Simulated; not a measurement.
# CH2NSn: geometry relaxation

CH2NSn, multiplicity 2, computed with HF/3-21G, UHF.

The geometry comes from this level: PBE0-D4/def2-TZVP. Figures and captions count atoms from 1; the log counts them from 0 in places.

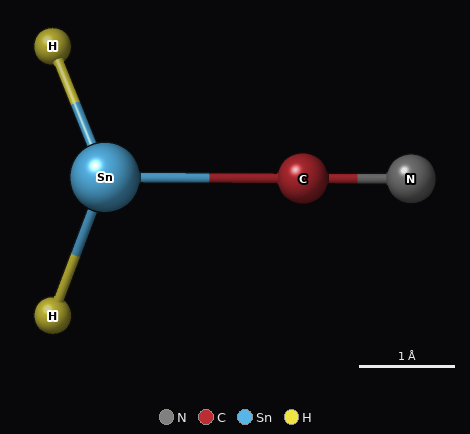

Fig. 1: The input geometry (ball-and-stick view, seen on its broad side). Sticks mark near contacts. Bond lengths as drawn: C–N 1.15 Å, C–Sn 2.12 Å and H–Sn 1.71 Å.

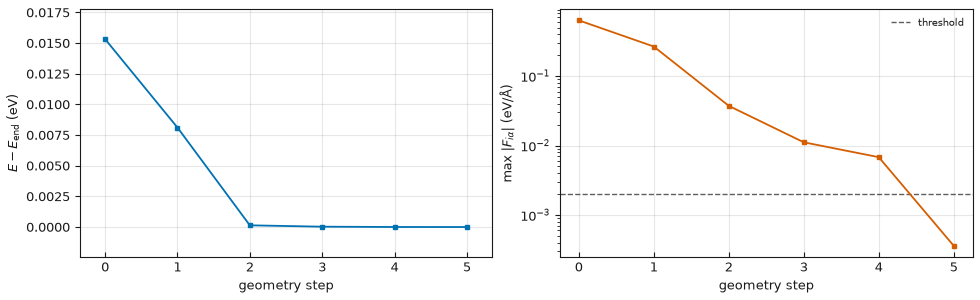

Fig. 2: Progress of the relaxation, step by step (the first geometry is step 0 here and step 1 in the log).

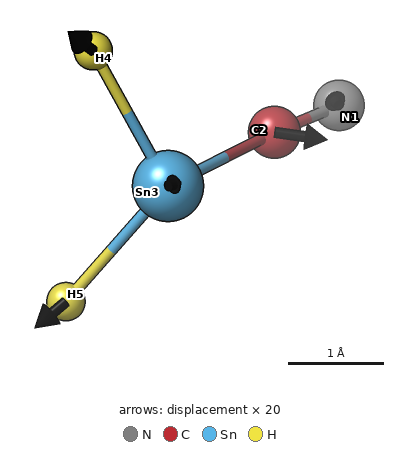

Fig. 3: The starting structure with the displacements as black arrows, magnified 20 times (ball-and-stick view, seen at a tilt). The two geometries are laid on each other by the best rigid fit. The atom that moves furthest after the best rigid fit is C2 (0.029 Å). Largest moves by element: C 0.029 Å, H 0.022 Å, N 0.013 Å, Sn 0.011 Å. Among the contacts that change: Sn3–H4 1.710 → 1.733 Å, N1–C2 1.154 → 1.147 Å. Among the angles that change: N1–C2–Sn3 175.8° → 178.3°. Over 5 geometry steps the energy falls by 0.015 eV. Largest force component: 0.63 eV/Å at the start, 0.00036 eV/Å at the end. (Atoms are counted from 1 in the order of the input.)

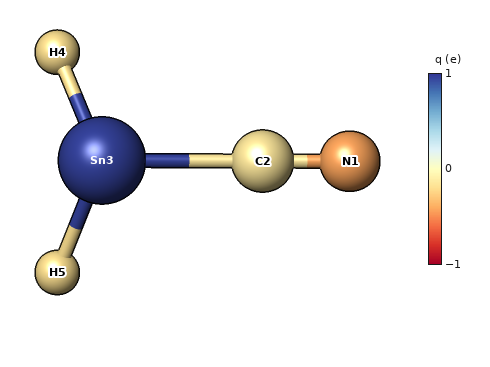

Fig. 4: Mulliken charges, as the colour of each atom (ball-and-stick view, seen on its broad side; atoms are numbered from 1 in the order of the input; Mulliken charges depend strongly on the basis). By element: N −0.43, C −0.15, Sn +0.96 and H −0.19 e.

These pictures come from the run below.

**Input file**
```yaml
crystal:
  periodic: [false, false, false]
  atoms:
    - {symbol: "N", position_ang: [0.833800, -1.535700, 1.665600]}
    - {symbol: C, position_ang: [0.506000, -0.851500, 0.796000]}
    - {symbol: Sn, position_ang: [0.009600, 0.331100, -0.886300]}
    - {symbol: H, position_ang: [-1.648500, 0.038200, -1.184000]}
    - {symbol: H, position_ang: [0.349000, 1.944400, -0.432600]}
basis:
  gaussian:
    orbitals: 3-21G.json
magnetization:
  spin_polarized: true
  initial_magnetization: 1
hamiltonian:
  xc: hf
output: {orbitals: {seedname: orbitals}}
relax:
  f_tol: 0.002
total_charge: 0
```

Launched with:
```bash
dft run in.yaml --threads 1 --pin off --max-ram 3480MiB --events-out events.jsonl --progress --plain --runs-dir runs
```

**What the program printed**
```
The last accepted step is kept in runs//last_step.txt (removed where the run ends without a failure and the disk answers)
Functional definition: HF
  name "HF"
  exchange = exact_x
  correlation = 0
774 factors; integrals over basis functions are off by at most 8.7e-5 eV
mean field evaluation 1: about -165704.1158 eV, gradient 2.0e1 eV
mean field evaluation 2: about -165704.2109 eV, gradient 2.0e1 eV
mean field evaluation 4: about -165706.5049 eV, gradient 2.3e0 eV
mean field evaluation 8: about -165706.5812 eV, gradient 8.9e-2 eV
mean field evaluation 16: about -165705.8396 eV, gradient 4.4e0 eV
mean field evaluation 32: about -165706.5170 eV, gradient 4.4e-1 eV
mean field -165706.58133442 eV, -6089.6045440851 hartree, gradient 2.4e-5 eV, S^2 0.790985; 1 other end points of the search recorded, 0 dependent functions left out
the calculation of the forces begins
reference -165706.58133442 eV, -6089.6045440851 hartree; 33, 32 occupied and 22, 23 virtual orbitals, 774 factors
relax step   1: F+E_penalty+E_count = -165706.58133442 eV  Δ(F+E_penalty+E_count) = +0.000e0 eV  max|allowed force component| = 6.346e-1 eV/Å  Δτ_max = 0.0000 Å  (148 SCF iters, accepted)
these checks for a lower state are left out or cut short: starts, cluster_reference, orbital_swaps, neighbouring_geometries, increment
774 factors; integrals over basis functions are off by at most 9.7e-5 eV
mean field evaluation 64: about -165706.4825 eV, gradient 5.5e-2 eV
mean field -165706.58854728 eV, -6089.6048091528 hartree, gradient 2.1e-5 eV, S^2 0.777626; 0 other end points of the search recorded, 0 dependent functions left out
the calculation of the forces begins
reference -165706.58854728 eV, -6089.6048091528 hartree; 33, 32 occupied and 22, 23 virtual orbitals, 774 factors
relax step   2: F+E_penalty+E_count = -165706.58854728 eV  Δ(F+E_penalty+E_count) = -7.213e-3 eV  max|allowed force component| = 2.666e-1 eV/Å  Δτ_max = 0.0513 Å  (70 SCF iters, accepted)
these checks for a lower state are left out or cut short: starts, cluster_reference, orbital_swaps, neighbouring_geometries, increment
774 factors; integrals over basis functions are off by at most 9.3e-5 eV
mean field -165706.59652116 eV, -6089.6051021872 hartree, gradient 4.2e-5 eV, S^2 0.778009; 0 other end points of the search recorded, 0 dependent functions left out
the calculation of the forces begins
reference -165706.59652116 eV, -6089.6051021872 hartree; 33, 32 occupied and 22, 23 virtual orbitals, 774 factors
relax step   3: F+E_penalty+E_count = -165706.59652116 eV  Δ(F+E_penalty+E_count) = -7.974e-3 eV  max|allowed force component| = 3.732e-2 eV/Å  Δτ_max = 0.0287 Å  (64 SCF iters, accepted)
these checks for a lower state are left out or cut short: starts, cluster_reference, orbital_swaps, neighbouring_geometries, increment
774 factors; integrals over basis functions are off by at most 9.3e-5 eV
mean field -165706.59663256 eV, -6089.6051062811 hartree, gradient 1.9e-5 eV, S^2 0.777452; 0 other end points of the search recorded, 0 dependent functions left out
the calculation of the forces begins
reference -165706.59663256 eV, -6089.6051062811 hartree; 33, 32 occupied and 22, 23 virtual orbitals, 774 factors
relax step   4: F+E_penalty+E_count = -165706.59663256 eV  Δ(F+E_penalty+E_count) = -1.114e-4 eV  max|allowed force component| = 1.116e-2 eV/Å  Δτ_max = 0.0028 Å  (66 SCF iters, accepted)
these checks for a lower state are left out or cut short: starts, cluster_reference, orbital_swaps, neighbouring_geometries, increment
774 factors; integrals over basis functions are off by at most 9.3e-5 eV
mean field evaluation 96: about -165706.5967 eV, gradient 6.0e-5 eV
mean field -165706.59665825 eV, -6089.6051072255 hartree, gradient 1.9e-5 eV, S^2 0.777054; 0 other end points of the search recorded, 0 dependent functions left out
the calculation of the forces begins
reference -165706.59665825 eV, -6089.6051072255 hartree; 33, 32 occupied and 22, 23 virtual orbitals, 774 factors
relax step   5: F+E_penalty+E_count = -165706.59665825 eV  Δ(F+E_penalty+E_count) = -2.570e-5 eV  max|allowed force component| = 6.813e-3 eV/Å  Δτ_max = 0.0024 Å  (69 SCF iters, accepted)
these checks for a lower state are left out or cut short: starts, cluster_reference, orbital_swaps, neighbouring_geometries, increment
774 factors; integrals over basis functions are off by at most 9.3e-5 eV
mean field -165706.59666038 eV, -6089.6051073037 hartree, gradient 4.0e-5 eV, S^2 0.777110; 0 other end points of the search recorded, 0 dependent functions left out
the calculation of the forces begins
reference -165706.59666038 eV, -6089.6051073037 hartree; 33, 32 occupied and 22, 23 virtual orbitals, 774 factors
relax step   6: F+E_penalty+E_count = -165706.59666038 eV  Δ(F+E_penalty+E_count) = -2.128e-6 eV  max|allowed force component| = 3.612e-4 eV/Å  Δτ_max = 0.0005 Å  (50 SCF iters, accepted)
774 factors; integrals over basis functions are off by at most 9.3e-5 eV
mean field evaluation 128: about -165706.2427 eV, gradient 2.3e0 eV
mean field evaluation 160: about -165699.8859 eV, gradient 1.8e0 eV
mean field -165706.59666038 eV, -6089.6051073037 hartree, gradient 4.0e-5 eV, S^2 0.777110; 2 other end points of the search recorded, 0 dependent functions left out
the calculation of the forces begins
reference -165706.59666038 eV, -6089.6051073037 hartree; 33, 32 occupied and 22, 23 virtual orbitals, 774 factors
Total energy: -165706.59666038 eV, -6089.6051073037 hartree
Atom 0 at     0.827561    -1.534889     1.677684 Å, force    -0.000151     0.000293    -0.000361 eV/Å
Atom 1 at     0.526543    -0.871046     0.792447 Å, force     0.000164    -0.000261     0.000254 eV/Å
Atom 2 at     0.013559     0.324273    -0.878724 Å, force    -0.000064    -0.000007     0.000185 eV/Å
Atom 3 at    -1.666758     0.041887    -1.195194 Å, force    -0.000013    -0.000049    -0.000052 eV/Å
Atom 4 at     0.348996     1.966275    -0.437512 Å, force     0.000064     0.000024    -0.000026 eV/Å
Dipole moment:    -0.120573     0.421160    -0.748896 e Å
```

**Trajectory as extended XYZ (Å, eV, eV/Å), 6 frames, from step=1 to step=6**
```
5
Properties=species:S:1:pos:R:3:forces:R:3 step=1 energy=-165706.58133
N     0.8338   -1.5357    1.6656   -0.3053   0.5486  -0.5914
C     0.5060   -0.8515    0.7960    0.3869  -0.6346   0.5954
Sn    0.0096    0.3311   -0.8863    0.1982  -0.2320   0.0599
H    -1.6485    0.0382   -1.1840   -0.3436  -0.0355  -0.1085
H     0.3490    1.9444   -0.4326    0.0638   0.3534   0.0445
5
Properties=species:S:1:pos:R:3:forces:R:3 step=2 energy=-165706.58855
N     0.8421   -1.5524    1.6843   -0.0042   0.0042  -0.0019
C     0.5304   -0.8814    0.8081   -0.0569   0.0776  -0.0424
Sn    0.0084    0.3217   -0.8588   -0.1236   0.1573  -0.0712
H    -1.6829    0.0482   -1.2200    0.2463   0.0274   0.1157
H     0.3519    1.9905   -0.4550   -0.0616  -0.2666  -0.0002
5
Properties=species:S:1:pos:R:3:forces:R:3 step=3 energy=-165706.59652
N     0.8311   -1.5377    1.6762   -0.0226   0.0278  -0.0121
C     0.5235   -0.8695    0.7962    0.0316  -0.0373   0.0127
Sn    0.0135    0.3235   -0.8769   -0.0092   0.0104  -0.0024
H    -1.6663    0.0438   -1.1971   -0.0036  -0.0041  -0.0004
H     0.3480    1.9665   -0.4397    0.0038   0.0032   0.0022
5
Properties=species:S:1:pos:R:3:forces:R:3 step=4 energy=-165706.59663
N     0.8293   -1.5363    1.6770   -0.0077   0.0072   0.0012
C     0.5252   -0.8704    0.7942    0.0112  -0.0111  -0.0005
Sn    0.0134    0.3240   -0.8776   -0.0030   0.0044  -0.0032
H    -1.6666    0.0427   -1.1963   -0.0016  -0.0016   0.0007
H     0.3487    1.9665   -0.4387    0.0012   0.0011   0.0017
5
Properties=species:S:1:pos:R:3:forces:R:3 step=5 energy=-165706.59666
N     0.8275   -1.5349    1.6777   -0.0006   0.0007  -0.0002
C     0.5265   -0.8710    0.7925    0.0001   0.0017  -0.0047
Sn    0.0137    0.3243   -0.8792   -0.0015  -0.0011   0.0068
H    -1.6669    0.0418   -1.1950    0.0022   0.0005  -0.0005
H     0.3490    1.9663   -0.4373   -0.0002  -0.0018  -0.0014
5
Properties=species:S:1:pos:R:3:forces:R:3 step=6 energy=-165706.59666
N     0.8276   -1.5349    1.6777   -0.0002   0.0003  -0.0004
C     0.5265   -0.8710    0.7924    0.0002  -0.0003   0.0003
Sn    0.0136    0.3243   -0.8787   -0.0001   0.0000   0.0002
H    -1.6668    0.0419   -1.1952    0.0000   0.0000  -0.0001
H     0.3490    1.9663   -0.4375    0.0001   0.0000   0.0000
```

**Results in brief**

| quantity | value |
| --- | --- |
| outcome | converged |
| total energy | −6089.605107 hartree |
| basis functions | 55 |
| largest force | 0.000 eV/Å |
| ⟨S²⟩ | 0.777 |
| SCF solution under orbital rotations | stable |
| HOMO (either spin) | −9.22 eV |
| LUMO (either spin) | −0.31 eV |
| dipole moment | 4.17 D |
| hardware | 1 thread of Arm Neoverse V1, 112 GiB of memory available, shared host |
| wall time | 19 s |
| peak memory | 0.18 GiB |
